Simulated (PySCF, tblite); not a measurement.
# BN₂F₃, a complex of two parts: NMR shifts, interaction energy, infrared bands, spin-spin couplings and core binding energies, part 2 of 4

tblite 0.8.0 and PySCF 2.14.0. Atoms count from 0, parts from 1. Earlier steps stand in the parts before.

## Step 5: Coupled-cluster interaction energy: CCSD(T) and MP2

The job: settings as JSON, then the geometry in Å.

```
{"job": {"kind": "intercc", "basis": "aug-cc-pVDZ", "basis_mid": "aug-cc-pVTZ", "basis_large": "aug-cc-pVQZ"}, "charge": 0, "multiplicity": 1, "parts": [{"atoms": "0-3", "charge": 0, "multiplicity": 1}, {"atoms": "4-5", "charge": 0, "multiplicity": 1}]}
F     -0.898691    -1.110139     0.357432
B      0.038754    -0.202774     0.207942
F      0.144985     0.447906    -0.928608
F      0.869768     0.052305     1.193539
N      2.081788     2.966799     0.108504
N      2.994482     2.421137    -0.164330
```

Method: CCSD(T)/aug-cc-pVDZ and MP2/aug-cc-pVTZ, aug-cc-pVQZ counterpoise interaction energy, frozen core, gas phase.

Standard output:

```text
part 1, own basis, geometry of the cluster
final grid: 46024 points
cycle   1  E = -323.2432398727  dE =  4.454e-01  |g| = 6.974e-01  |ddm| = 3.135e+00
cycle   2  E = -323.3106942641  dE = -6.745e-02  |g| = 3.780e-01  |ddm| = 1.177e+00
cycle   3  E = -323.3289048909  dE = -1.821e-02  |g| = 4.411e-02  |ddm| = 3.761e-01
cycle   4  E = -323.3292945707  dE = -3.897e-04  |g| = 9.017e-03  |ddm| = 6.012e-02
cycle   5  E = -323.3293189961  dE = -2.443e-05  |g| = 1.446e-03  |ddm| = 1.611e-02
cycle   6  E = -323.3293199586  dE = -9.625e-07  |g| = 3.172e-04  |ddm| = 2.873e-03
cycle   7  E = -323.3293200065  dE = -4.787e-08  |g| = 5.233e-05  |ddm| = 6.952e-04
cycle   8  E = -323.3293200078  dE = -1.250e-09  |g| = 2.173e-05  |ddm| = 1.285e-04
cycle   9  E = -323.3293200079  dE = -9.004e-11  |g| = 3.647e-06  |ddm| = 2.743e-05
converged SCF energy = -323.3293200079

part 2, own basis, geometry of the cluster
final grid: 21984 points
cycle   1  E = -108.9632528152  dE =  4.934e-02  |g| = 2.977e-01  |ddm| = 2.618e+00
cycle   2  E = -108.9829864666  dE = -1.973e-02  |g| = 9.273e-02  |ddm| = 5.376e-01
cycle   3  E = -108.9845082792  dE = -1.522e-03  |g| = 1.604e-02  |ddm| = 1.282e-01
cycle   4  E = -108.9846078665  dE = -9.959e-05  |g| = 1.965e-03  |ddm| = 3.915e-02
cycle   5  E = -108.9846089847  dE = -1.118e-06  |g| = 1.982e-04  |ddm| = 4.748e-03
cycle   6  E = -108.9846090050  dE = -2.035e-08  |g| = 4.514e-05  |ddm| = 5.066e-04
cycle   7  E = -108.9846090062  dE = -1.144e-09  |g| = 4.652e-06  |ddm| = 1.508e-04
cycle   8  E = -108.9846090062  dE = -7.560e-12  |g| = 3.218e-07  |ddm| = 1.930e-05
converged SCF energy = -108.9846090062

part 1, own basis, relaxed alone
final grid: 46024 points
cycle   1  E = -323.2432008362  dE =  4.447e-01  |g| = 6.974e-01  |ddm| = 3.135e+00
cycle   2  E = -323.3106699922  dE = -6.747e-02  |g| = 3.781e-01  |ddm| = 1.177e+00
cycle   3  E = -323.3288902244  dE = -1.822e-02  |g| = 4.412e-02  |ddm| = 3.762e-01
cycle   4  E = -323.3292800244  dE = -3.898e-04  |g| = 9.018e-03  |ddm| = 6.013e-02
cycle   5  E = -323.3293044618  dE = -2.444e-05  |g| = 1.446e-03  |ddm| = 1.612e-02
cycle   6  E = -323.3293054243  dE = -9.625e-07  |g| = 3.167e-04  |ddm| = 2.873e-03
cycle   7  E = -323.3293054722  dE = -4.789e-08  |g| = 4.815e-05  |ddm| = 6.954e-04
cycle   8  E = -323.3293054734  dE = -1.258e-09  |g| = 7.599e-06  |ddm| = 1.333e-04
cycle   9  E = -323.3293054734  dE = -2.194e-11  |g| = 3.647e-06  |ddm| = 1.664e-05
converged SCF energy = -323.3293054734

part 2, own basis, relaxed alone
final grid: 21984 points
cycle   1  E = -108.9633414649  dE =  5.041e-02  |g| = 2.975e-01  |ddm| = 2.619e+00
cycle   2  E = -108.9830532901  dE = -1.971e-02  |g| = 9.268e-02  |ddm| = 5.373e-01
cycle   3  E = -108.9845731183  dE = -1.520e-03  |g| = 1.603e-02  |ddm| = 1.281e-01
cycle   4  E = -108.9846725653  dE = -9.945e-05  |g| = 1.963e-03  |ddm| = 3.913e-02
cycle   5  E = -108.9846736822  dE = -1.117e-06  |g| = 1.982e-04  |ddm| = 4.745e-03
cycle   6  E = -108.9846737025  dE = -2.035e-08  |g| = 4.513e-05  |ddm| = 5.068e-04
cycle   7  E = -108.9846737037  dE = -1.143e-09  |g| = 4.649e-06  |ddm| = 1.509e-04
cycle   8  E = -108.9846737037  dE = -8.242e-12  |g| = 3.215e-07  |ddm| = 1.930e-05
converged SCF energy = -108.9846737037

cluster
final grid: 6472 points
cycle   1  E = -432.3135375551  dE = -2.227e-04  |g| = 3.067e-03  |ddm| = 4.064e-01
cycle   2  E = -432.3135409482  dE = -3.393e-06  |g| = 9.275e-04  |ddm| = 4.006e-02
cycle   3  E = -432.3135411091  dE = -1.609e-07  |g| = 6.883e-04  |ddm| = 4.736e-03
cycle   4  E = -432.3135412016  dE = -9.256e-08  |g| = 9.934e-05  |ddm| = 1.154e-03
cycle   5  E = -432.3135412060  dE = -4.393e-09  |g| = 4.846e-05  |ddm| = 2.252e-04
cycle   6  E = -432.3135412070  dE = -9.761e-10  |g| = 1.490e-05  |ddm| = 9.868e-05
converged SCF energy = -432.3135412070

part 1 in the basis of the cluster
final grid: 6472 points
cycle   1  E = -323.3294326010  dE = -1.122e-04  |g| = 1.793e-03  |ddm| = 3.312e-01
cycle   2  E = -323.3294335958  dE = -9.948e-07  |g| = 2.000e-04  |ddm| = 2.854e-02
cycle   3  E = -323.3294336106  dE = -1.484e-08  |g| = 2.259e-05  |ddm| = 3.107e-03
cycle   4  E = -323.3294336107  dE = -9.823e-11  |g| = 1.143e-05  |ddm| = 8.983e-05
converged SCF energy = -323.3294336107

part 2 in the basis of the cluster
final grid: 6472 points
cycle   1  E = -108.9846904530  dE = -8.126e-05  |g| = 1.746e-03  |ddm| = 2.444e-01
cycle   2  E = -108.9846915076  dE = -1.055e-06  |g| = 2.229e-04  |ddm| = 2.941e-02
cycle   3  E = -108.9846915294  dE = -2.188e-08  |g| = 1.715e-05  |ddm| = 4.399e-03
cycle   4  E = -108.9846915296  dE = -1.452e-10  |g| = 5.554e-06  |ddm| = 1.580e-04
converged SCF energy = -108.9846915296

Interaction energy (kcal/mol)
  counterpoise       -0.497
  uncorrected        -0.791
  dispersion part     0.000
  deformation        -0.014
  binding            -0.511

Decomposition of the uncorrected value (kcal/mol)
  electrostatic      -0.266
  Pauli               0.652
  orbital            -0.142
  dispersion          0.000
  correlation        -1.035

Charge of each part in the cluster: 0.001 -0.001
part 1, own basis, geometry of the cluster
final grid: 46024 points
cycle   1  E = -323.2662961291  dE =  4.423e-01  |g| = 7.033e-01  |ddm| = 3.251e+00
cycle   2  E = -323.3341215211  dE = -6.783e-02  |g| = 3.827e-01  |ddm| = 1.147e+00
cycle   3  E = -323.3526260614  dE = -1.850e-02  |g| = 4.448e-02  |ddm| = 3.684e-01
cycle   4  E = -323.3530166655  dE = -3.906e-04  |g| = 9.208e-03  |ddm| = 5.901e-02
cycle   5  E = -323.3530414185  dE = -2.475e-05  |g| = 1.497e-03  |ddm| = 1.591e-02
cycle   6  E = -323.3530424208  dE = -1.002e-06  |g| = 3.431e-04  |ddm| = 2.809e-03
cycle   7  E = -323.3530424750  dE = -5.418e-08  |g| = 5.685e-05  |ddm| = 7.110e-04
cycle   8  E = -323.3530424765  dE = -1.545e-09  |g| = 2.144e-05  |ddm| = 1.362e-04
cycle   9  E = -323.3530424766  dE = -8.663e-11  |g| = 4.462e-06  |ddm| = 2.719e-05
converged SCF energy = -323.3530424766

part 2, own basis, geometry of the cluster
final grid: 21984 points
cycle   1  E = -108.9703407847  dE =  4.680e-02  |g| = 2.976e-01  |ddm| = 2.677e+00
cycle   2  E = -108.9898162655  dE = -1.948e-02  |g| = 9.397e-02  |ddm| = 5.117e-01
cycle   3  E = -108.9913433787  dE = -1.527e-03  |g| = 1.633e-02  |ddm| = 1.197e-01
cycle   4  E = -108.9914444522  dE = -1.011e-04  |g| = 2.131e-03  |ddm| = 3.744e-02
cycle   5  E = -108.9914457393  dE = -1.287e-06  |g| = 2.049e-04  |ddm| = 4.650e-03
cycle   6  E = -108.9914457608  dE = -2.147e-08  |g| = 4.660e-05  |ddm| = 4.811e-04
cycle   7  E = -108.9914457620  dE = -1.168e-09  |g| = 4.980e-06  |ddm| = 1.261e-04
cycle   8  E = -108.9914457620  dE = -1.097e-11  |g| = 3.941e-07  |ddm| = 1.229e-05
converged SCF energy = -108.9914457620

part 1, own basis, relaxed alone
final grid: 46024 points
cycle   1  E = -323.2662554722  dE =  4.416e-01  |g| = 7.034e-01  |ddm| = 3.251e+00
cycle   2  E = -323.3340956994  dE = -6.784e-02  |g| = 3.828e-01  |ddm| = 1.147e+00
cycle   3  E = -323.3526099753  dE = -1.851e-02  |g| = 4.449e-02  |ddm| = 3.685e-01
cycle   4  E = -323.3530007009  dE = -3.907e-04  |g| = 9.209e-03  |ddm| = 5.902e-02
cycle   5  E = -323.3530254660  dE = -2.477e-05  |g| = 1.497e-03  |ddm| = 1.591e-02
cycle   6  E = -323.3530264683  dE = -1.002e-06  |g| = 3.427e-04  |ddm| = 2.810e-03
cycle   7  E = -323.3530265225  dE = -5.420e-08  |g| = 5.344e-05  |ddm| = 7.112e-04
cycle   8  E = -323.3530265241  dE = -1.552e-09  |g| = 8.389e-06  |ddm| = 1.394e-04
cycle   9  E = -323.3530265241  dE = -2.819e-11  |g| = 3.762e-06  |ddm| = 1.990e-05
converged SCF energy = -323.3530265241

part 2, own basis, relaxed alone
final grid: 21984 points
cycle   1  E = -108.9704322437  dE =  4.787e-02  |g| = 2.974e-01  |ddm| = 2.678e+00
cycle   2  E = -108.9898858198  dE = -1.945e-02  |g| = 9.392e-02  |ddm| = 5.114e-01
cycle   3  E = -108.9914109051  dE = -1.525e-03  |g| = 1.632e-02  |ddm| = 1.196e-01
cycle   4  E = -108.9915118352  dE = -1.009e-04  |g| = 2.129e-03  |ddm| = 3.742e-02
cycle   5  E = -108.9915131209  dE = -1.286e-06  |g| = 2.049e-04  |ddm| = 4.648e-03
cycle   6  E = -108.9915131423  dE = -2.147e-08  |g| = 4.659e-05  |ddm| = 4.812e-04
cycle   7  E = -108.9915131435  dE = -1.167e-09  |g| = 4.977e-06  |ddm| = 1.260e-04
cycle   8  E = -108.9915131435  dE = -1.054e-11  |g| = 3.937e-07  |ddm| = 1.229e-05
converged SCF energy = -108.9915131435

cluster
final grid: 6472 points
cycle   1  E = -432.3439583298  dE = -9.822e-05  |g| = 2.312e-03  |ddm| = 3.096e-01
cycle   2  E = -432.3439603885  dE = -2.059e-06  |g| = 8.953e-04  |ddm| = 3.057e-02
cycle   3  E = -432.3439605433  dE = -1.548e-07  |g| = 5.602e-04  |ddm| = 3.575e-03
cycle   4  E = -432.3439606108  dE = -6.752e-08  |g| = 1.007e-04  |ddm| = 1.295e-03
cycle   5  E = -432.3439606148  dE = -3.958e-09  |g| = 4.659e-05  |ddm| = 1.838e-04
cycle   6  E = -432.3439606157  dE = -9.813e-10  |g| = 1.483e-05  |ddm| = 1.019e-04
converged SCF energy = -432.3439606157

part 1 in the basis of the cluster
final grid: 6472 points
cycle   1  E = -323.3530750103  dE = -3.201e-05  |g| = 9.095e-04  |ddm| = 2.489e-01
cycle   2  E = -323.3530752928  dE = -2.825e-07  |g| = 9.645e-05  |ddm| = 2.069e-02
cycle   3  E = -323.3530752966  dE = -3.839e-09  |g| = 8.013e-06  |ddm| = 2.144e-03
cycle   4  E = -323.3530752966  dE = -1.830e-11  |g| = 4.161e-06  |ddm| = 6.417e-05
converged SCF energy = -323.3530752966

part 2 in the basis of the cluster
final grid: 6472 points
cycle   1  E = -108.9914719070  dE = -2.595e-05  |g| = 1.033e-03  |ddm| = 1.738e-01
cycle   2  E = -108.9914723018  dE = -3.947e-07  |g| = 1.416e-04  |ddm| = 1.896e-02
cycle   3  E = -108.9914723108  dE = -9.024e-09  |g| = 9.936e-06  |ddm| = 2.731e-03
cycle   4  E = -108.9914723109  dE = -5.534e-11  |g| = 1.734e-06  |ddm| = 8.046e-05
converged SCF energy = -108.9914723109

Interaction energy (kcal/mol)
  counterpoise       -0.529
  uncorrected        -0.655
  dispersion part     0.000
  deformation        -0.013
  binding            -0.542

Decomposition of the uncorrected value (kcal/mol)
  electrostatic      -0.276
  Pauli               0.671
  orbital            -0.063
  dispersion          0.000
  correlation        -0.987

Charge of each part in the cluster: 0.001 -0.001
part 1 in the basis of the cluster: E(HF) = -323.222887581  E2 = -0.682628399  E(CCSD corr) = -0.688164491  (T) = -0.015934068
part 2 in the basis of the cluster: E(HF) = -108.960817410  E2 = -0.317562270  E(CCSD corr) = -0.320139590  (T) = -0.013462566
cluster: E(HF) = -432.183121567  E2 = -1.001387295  E(CCSD corr) = -1.009285086  (T) = -0.029557376

Counterpoise interaction energy (kcal/mol)
  hf_small                   0.366
  mp2_small                 -0.385
  ccsd_small                -0.249
  ccsdt_small               -0.350
  hf_large                   0.368
  mp2_large                 -0.529
  hf_middle                  0.366
  mp2_middle                -0.497
  scs_mp2_large             -0.337
  mp2_limit                 -0.554
  ccsdt_less_mp2             0.034
  ccsdt_limit_estimate      -0.519
  bsse_mp2_large             0.126
```

Wall time 11 min (1 thread of AMD EPYC 7R43, shared host); peak memory 2.5 GiB.

Contacts at this geometry (a selection, picked against the atoms' radii; other short pairs can be missing):

```csv
atoms,distance (Å),kind (by distance and angle),angle (°)
B1···N4,3.77,at van der Waals distance,–
```

Differences are taken before rounding.

```csv
method,interaction energy (kcal/mol),"from CCSD(T), limit estimate (kcal/mol)"
HF/aug-cc-pVDZ,0.37,+0.89
MP2/aug-cc-pVDZ,-0.38,+0.13
CCSD/aug-cc-pVDZ,-0.25,+0.27
CCSD(T)/aug-cc-pVDZ,-0.35,+0.17
HF/aug-cc-pVQZ,0.37,+0.89
MP2/aug-cc-pVQZ,-0.53,-0.01
SCS-MP2/aug-cc-pVQZ,-0.34,+0.18
"MP2, extrapolated",-0.55,-0.03
"CCSD(T), limit estimate",-0.52,0
```

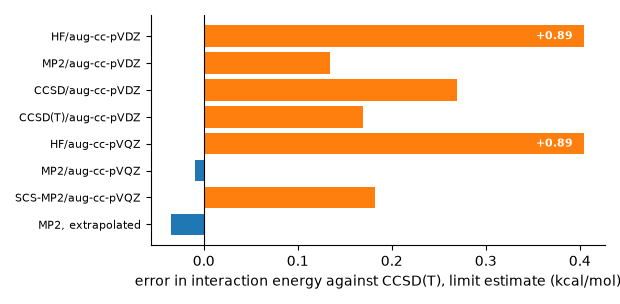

How far each level lands from CCSD(T), limit estimate. Bars with a number in them are cut short.

## Step 6: Interaction energy: wB97M-D3(BJ)/def2-TZVPD

The job: settings as JSON, then the geometry in Å.

```
{"job": {"kind": "inter", "xc": "wB97M-D3(BJ)", "basis": "def2-TZVPD", "pairs": false}, "charge": 0, "multiplicity": 1, "parts": [{"atoms": "0-3", "charge": 0, "multiplicity": 1}, {"atoms": "4-5", "charge": 0, "multiplicity": 1}]}
F     -0.898691    -1.110139     0.357432
B      0.038754    -0.202774     0.207942
F      0.144985     0.447906    -0.928608
F      0.869768     0.052305     1.193539
N      2.081788     2.966799     0.108504
N      2.994482     2.421137    -0.164330
```

With the program's defaults for keys left out, this is: wB97M-D3(BJ)/def2-TZVPD interaction energy, counterpoise and uncorrected, gas phase.

Standard output:

```text
part 1, own basis, geometry of the cluster
coarse grid: 21080 points
cycle   1  E = -324.6691871498  dE =  4.864e-01  |g| = 7.657e-01  |ddm| = 1.475e+00
cycle   2  E = -324.6872192248  dE = -1.803e-02  |g| = 8.001e-01  |ddm| = 6.990e-01
cycle   3  E = -324.7697817062  dE = -8.256e-02  |g| = 4.020e-02  |ddm| = 3.295e-01
cycle   4  E = -324.7701086152  dE = -3.269e-04  |g| = 1.138e-02  |ddm| = 3.738e-02
cycle   5  E = -324.7701447654  dE = -3.615e-05  |g| = 1.060e-03  |ddm| = 1.018e-02
cycle   6  E = -324.7701455207  dE = -7.553e-07  |g| = 2.367e-04  |ddm| = 1.756e-03
final grid: 46024 points
cycle   7  E = -324.7701597414  dE = -7.577e-08  |g| = 2.435e-04  |ddm| = 1.226e-03
cycle   8  E = -324.7701597428  dE = -1.450e-09  |g| = 2.520e-04  |ddm| = 2.392e-04
cycle   9  E = -324.7701597509  dE = -8.124e-09  |g| = 1.671e-05  |ddm| = 8.881e-05
cycle  10  E = -324.7701597510  dE = -1.245e-10  |g| = 8.448e-06  |ddm| = 2.512e-05
converged SCF energy = -324.7701597510

part 2, own basis, geometry of the cluster
coarse grid: 10240 points
cycle   1  E = -109.6045376707  dE =  4.368e-02  |g| = 1.684e-01  |ddm| = 1.300e+00
cycle   2  E = -109.6103629124  dE = -5.825e-03  |g| = 7.401e-02  |ddm| = 1.525e-01
cycle   3  E = -109.6112670131  dE = -9.041e-04  |g| = 6.546e-03  |ddm| = 4.580e-02
cycle   4  E = -109.6112811968  dE = -1.418e-05  |g| = 1.069e-03  |ddm| = 1.768e-02
cycle   5  E = -109.6112816775  dE = -4.807e-07  |g| = 2.349e-04  |ddm| = 1.190e-03
final grid: 21984 points
cycle   6  E = -109.6112812847  dE = -3.460e-08  |g| = 7.905e-05  |ddm| = 6.552e-04
cycle   7  E = -109.6112812875  dE = -2.781e-09  |g| = 3.019e-05  |ddm| = 1.443e-04
cycle   8  E = -109.6112812878  dE = -2.787e-10  |g| = 8.383e-06  |ddm| = 5.249e-05
converged SCF energy = -109.6112812878

part 1, own basis, relaxed alone
coarse grid: 21080 points
cycle   1  E = -324.6691454035  dE =  4.859e-01  |g| = 7.658e-01  |ddm| = 1.475e+00
cycle   2  E = -324.6871634694  dE = -1.802e-02  |g| = 8.003e-01  |ddm| = 6.991e-01
cycle   3  E = -324.7697649647  dE = -8.260e-02  |g| = 4.021e-02  |ddm| = 3.296e-01
cycle   4  E = -324.7700920277  dE = -3.271e-04  |g| = 1.138e-02  |ddm| = 3.738e-02
cycle   5  E = -324.7701281966  dE = -3.617e-05  |g| = 1.054e-03  |ddm| = 1.019e-02
cycle   6  E = -324.7701289542  dE = -7.576e-07  |g| = 1.751e-04  |ddm| = 1.756e-03
final grid: 46024 points
cycle   7  E = -324.7701656601  dE = -6.028e-08  |g| = 1.402e-04  |ddm| = 1.172e-03
cycle   8  E = -324.7701656625  dE = -2.348e-09  |g| = 1.209e-04  |ddm| = 1.896e-04
cycle   9  E = -324.7701656644  dE = -1.940e-09  |g| = 1.739e-05  |ddm| = 4.655e-05
cycle  10  E = -324.7701656645  dE = -1.129e-10  |g| = 3.349e-06  |ddm| = 2.540e-05
converged SCF energy = -324.7701656645

part 2, own basis, relaxed alone
coarse grid: 10240 points
cycle   1  E = -109.6045703303  dE =  4.456e-02  |g| = 1.682e-01  |ddm| = 1.300e+00
cycle   2  E = -109.6103815086  dE = -5.811e-03  |g| = 7.387e-02  |ddm| = 1.523e-01
cycle   3  E = -109.6112820492  dE = -9.005e-04  |g| = 6.548e-03  |ddm| = 4.575e-02
cycle   4  E = -109.6112962331  dE = -1.418e-05  |g| = 1.069e-03  |ddm| = 1.769e-02
cycle   5  E = -109.6112967134  dE = -4.803e-07  |g| = 2.349e-04  |ddm| = 1.190e-03
final grid: 21984 points
cycle   6  E = -109.6112973716  dE = -3.517e-08  |g| = 8.095e-05  |ddm| = 5.331e-04
cycle   7  E = -109.6112973744  dE = -2.833e-09  |g| = 3.110e-05  |ddm| = 1.381e-04
cycle   8  E = -109.6112973747  dE = -2.894e-10  |g| = 8.441e-06  |ddm| = 5.190e-05
converged SCF energy = -109.6112973747

cluster
final grid: 68008 points
cycle   1  E = -434.3813751681  dE = -1.284e-04  |g| = 3.510e-03  |ddm| = 1.488e-01
cycle   2  E = -434.3813792236  dE = -4.056e-06  |g| = 2.331e-03  |ddm| = 2.011e-02
cycle   3  E = -434.3813799393  dE = -7.156e-07  |g| = 1.058e-03  |ddm| = 2.527e-03
cycle   4  E = -434.3813801248  dE = -1.855e-07  |g| = 4.493e-04  |ddm| = 1.699e-03
cycle   5  E = -434.3813801595  dE = -3.475e-08  |g| = 8.902e-05  |ddm| = 4.193e-04
cycle   6  E = -434.3813801609  dE = -1.367e-09  |g| = 1.108e-05  |ddm| = 8.569e-05
cycle   7  E = -434.3813801609  dE = -3.956e-11  |g| = 6.984e-06  |ddm| = 2.993e-05
converged SCF energy = -434.3813801609

part 1 in the basis of the cluster
final grid: 68008 points
cycle   1  E = -324.7701854383  dE = -2.573e-05  |g| = 8.370e-04  |ddm| = 1.114e-01
cycle   2  E = -324.7701857374  dE = -2.992e-07  |g| = 1.038e-04  |ddm| = 1.114e-02
cycle   3  E = -324.7701857432  dE = -5.748e-09  |g| = 7.305e-06  |ddm| = 1.501e-03
cycle   4  E = -324.7701857432  dE = -1.796e-11  |g| = 5.723e-06  |ddm| = 5.415e-05
converged SCF energy = -324.7701857432

part 2 in the basis of the cluster
final grid: 68008 points
cycle   1  E = -109.6113476343  dE = -6.628e-05  |g| = 1.772e-03  |ddm| = 1.080e-01
cycle   2  E = -109.6113500681  dE = -2.434e-06  |g| = 3.687e-04  |ddm| = 1.625e-02
cycle   3  E = -109.6113501886  dE = -1.205e-07  |g| = 6.087e-05  |ddm| = 3.629e-03
cycle   4  E = -109.6113501895  dE = -9.154e-10  |g| = 1.105e-05  |ddm| = 1.584e-04
converged SCF energy = -109.6113501895

Interaction energy (kcal/mol)
  counterpoise       -0.460
  uncorrected        -0.520
  dispersion part    -0.558
  deformation         0.014
  binding            -0.446

Decomposition of the uncorrected value (kcal/mol)
  electrostatic      -0.351
  Pauli               0.473
  orbital            -0.084
  dispersion         -0.558

Charge of each part in the cluster: 0.000 -0.000
```

Run time: 48 s. Hardware: 1 thread of AMD EPYC 7R43, shared host; peak memory 0.88 GiB.

Contacts at this geometry (a selection, picked against the atoms' radii; other short pairs can be missing):

```csv
atoms,distance (Å),kind (by distance and angle),angle (°)
B1···N4,3.77,at van der Waals distance,–
```

The decomposition goes in steps from the parts' own densities: electrostatics between them unchanged, then the rise on making their orbitals orthogonal (called Pauli here; it holds the exchange-correlation between the parts too, so it can be small or negative at long range), then orbital relaxation, then the dispersion term. Charges of the parts share the cluster's density out in proportion to the parts' own densities.

The SCF energies in the log hold no dispersion term; the tabulated energies do.

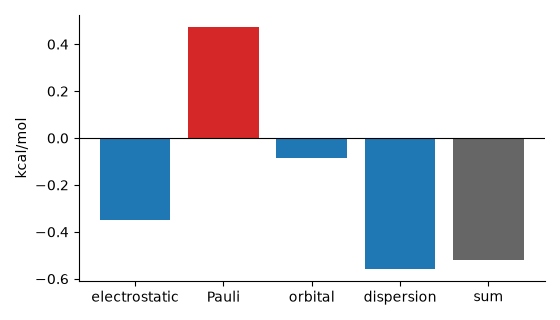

The terms of the uncorrected interaction energy.

The parts:

```csv
part,SMILES,deformation (kcal/mol),HOMO alone (eV),charge in the cluster (e)
1,FB(F)F,0.00,-14.89,0.000
2,N#N,0.01,-14.89,0.000
```

[end of part 2 of 4]
